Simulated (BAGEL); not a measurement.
# HF/3-21G (density fitting with cc-pvqz-jkfit) run of AsBr3 (arsenous tribromide)

What is the vertical singlet–triplet gap of AsBr3 (arsenous tribromide) at HF/3-21G (density fitting with cc-pvqz-jkfit)? 

The calculation is run with BAGEL 1.2.2.

## 1. Starting point

The species is AsBr3 (4 atoms), meant as a singlet with charge 0. SMILES: `Br[As](Br)Br`. The coordinates come from a PBE0-D4/def2-TZVP relaxation.

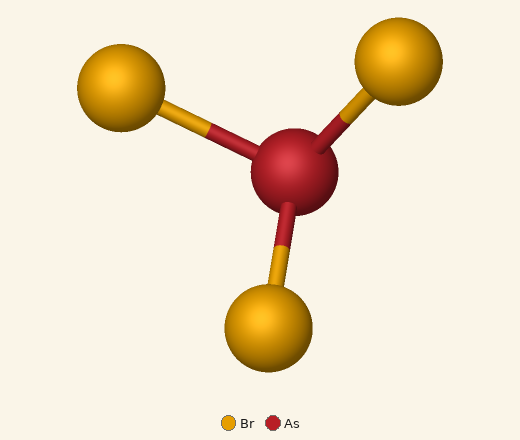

The structure, seen from a chosen angle (bromine amber, arsenic red).

## 2. A single-point energy at HF/3-21G (density fitting with cc-pvqz-jkfit)

Input file input.json:

```json
{ "bagel": [

{
  "title": "molecule",
  "basis": "3-21g",
  "df_basis": "cc-pvqz-jkfit",
  "angstrom": true,
  "geometry": [
    { "atom": "Br", "xyz": [    0.779010,    0.506390,    1.865670 ] },
    { "atom": "As", "xyz": [   -0.764320,   -0.142470,    0.239520 ] },
    { "atom": "Br", "xyz": [    0.404740,   -1.898580,   -0.758720 ] },
    { "atom": "Br", "xyz": [   -0.419420,    1.534660,   -1.346470 ] }
  ]
},
{
  "title": "hf",
  "charge": 0
},
{
  "title": "print",
  "file": "orbitals.molden",
  "orbitals": true
}

]}
```

Launch:

```sh
BAGEL_NUM_THREADS=1 BAGEL input.json > input.out
```

Log:

```text
* using 1 threads per process

  ===============================================================
  ===============================================================

  *** Geometry ***

  { "atom" : "Br", "xyz" : [      1.472116,      0.956938,      3.525605 ] },
  { "atom" : "As", "xyz" : [     -1.444355,     -0.269229,      0.452627 ] },
  { "atom" : "Br", "xyz" : [      0.764848,     -3.587796,     -1.433773 ] },
  { "atom" : "Br", "xyz" : [     -0.792589,      2.900087,     -2.544460 ] },

  Number of auxiliary basis functions:      872

  Since a DF basis is specified, we compute 2- and 3-index integrals:
    o Being stored without compression. Storage requirement is 0.054 GB

  Number of basis functions:       88
  Number of electrons      :      138

    * METHOD: MOLECULE                             0.82

  *** RHF ***

  === Nuclear Repulsion ===
  1328.9557624476

      * DIIS with orbital gradients will be used.

  === RHF iteration (3-21g) ===
      0      -9903.48734113          0.00823464           0.62
      1      -9903.58604540          0.00420321           0.63
      2      -9903.61395734          0.00040914           0.64
      3      -9903.61505850          0.00011013           0.61
      4      -9903.61514954          0.00001449           0.64
      5      -9903.61515089          0.00000190           0.63
      6      -9903.61515090          0.00000053           0.64
      7      -9903.61515091          0.00000015           0.62
      8      -9903.61515091          0.00000004           0.63
      9      -9903.61515091          0.00000001           0.64
     10      -9903.61515091          0.00000000           0.61
    * SCF iteration converged.

    * Permanent dipole moment:
           (    0.702825,     0.131011,    -0.220183) a.u.

    * METHOD: HF                                   7.64

    * METHOD: PRINT                                0.02

  ===============================================================
```

It took 8.7 s on 1 thread of Arm Neoverse V1, shared host; peak memory 0.31 GiB.

## 3. The triplet, same level

Input file job.json:

```json
{ "bagel": [

{
  "title": "molecule",
  "basis": "3-21g",
  "df_basis": "cc-pvqz-jkfit",
  "angstrom": true,
  "geometry": [
    { "atom": "Br", "xyz": [       0.779010,       0.506390,       1.865670 ] },
    { "atom": "As", "xyz": [      -0.764320,      -0.142470,       0.239520 ] },
    { "atom": "Br", "xyz": [       0.404740,      -1.898580,      -0.758720 ] },
    { "atom": "Br", "xyz": [      -0.419420,       1.534660,      -1.346470 ] }
  ]
},

{
  "title": "uhf",
  "nopen": 2
},

{
  "title": "print",
  "file": "orbitals.molden",
  "orbitals": true
}

]}
```

Launch:

```sh
BAGEL_NUM_THREADS=1 BAGEL job.json > job.out
```

Log:

```text
* using 1 threads per process

  ===============================================================
  ===============================================================

  *** Geometry ***

  { "atom" : "Br", "xyz" : [      1.472116,      0.956938,      3.525605 ] },
  { "atom" : "As", "xyz" : [     -1.444355,     -0.269229,      0.452627 ] },
  { "atom" : "Br", "xyz" : [      0.764848,     -3.587796,     -1.433773 ] },
  { "atom" : "Br", "xyz" : [     -0.792589,      2.900087,     -2.544460 ] },

  Number of auxiliary basis functions:      872

  Since a DF basis is specified, we compute 2- and 3-index integrals:
    o Being stored without compression. Storage requirement is 0.054 GB

  Number of basis functions:       88
  Number of electrons      :      138

    * METHOD: MOLECULE                             0.82

  *** Open-shell HF ***

  === Nuclear Repulsion ===
  1328.9557624476

      * DIIS with orbital gradients will be used.

  === UHF iteration (3-21g) ===
      0      -9903.33542150          0.01495965           1.21
      1      -9903.43187332          0.00807713           1.25
      2      -9903.45672428          0.00375362           1.24
      3      -9903.46374529          0.00039283           1.25
      4      -9903.46468895          0.00012709           1.24
      5      -9903.46491663          0.00006648           1.23
      6      -9903.46499165          0.00002637           1.25
      7      -9903.46499623          0.00001039           1.25
      8      -9903.46499650          0.00000487           1.25
      9      -9903.46499663          0.00000264           1.25
     10      -9903.46499666          0.00000074           1.24
     11      -9903.46499667          0.00000032           1.26
     12      -9903.46499667          0.00000017           1.24
     13      -9903.46499667          0.00000016           1.26
     14      -9903.46499667          0.00000016           1.25
     15      -9903.46499667          0.00000013           1.26
     16      -9903.46499667          0.00000008           1.28
     17      -9903.46499667          0.00000003           1.25
     18      -9903.46499667          0.00000001           1.29
    * SCF iteration converged.

    * S^2 (UHF) is 2.0632

    * Permanent dipole moment:
           (    0.929161,     0.173198,    -0.291148) a.u.

    * METHOD: UHF                                 24.47

    * METHOD: PRINT                                0.02

  ===============================================================
```

Run time: 26 s. Hardware: 1 thread of Arm Neoverse V1, shared host; peak memory 0.31 GiB.

## 4. Results

At HF/3-21G (density fitting with cc-pvqz-jkfit):

| quantity | value |
| --- | --- |
| singlet: total energy | -9903.61515 Eh |
| singlet: dipole moment | 1.90 D |
| singlet: HOMO energy | -10.39 eV |
| singlet: LUMO energy | 0.77 eV |
| singlet: HOMO–LUMO gap | 11.16 eV |
| triplet: total energy | -9903.46500 Eh |
| triplet: dipole moment | 2.51 D |
| triplet: ⟨S²⟩ | 2.063 |
| vertical energy of the triplet above the singlet | 4.086 eV |

In words: At this shape the triplet lies 4.09 eV (94 kcal/mol) above the singlet.
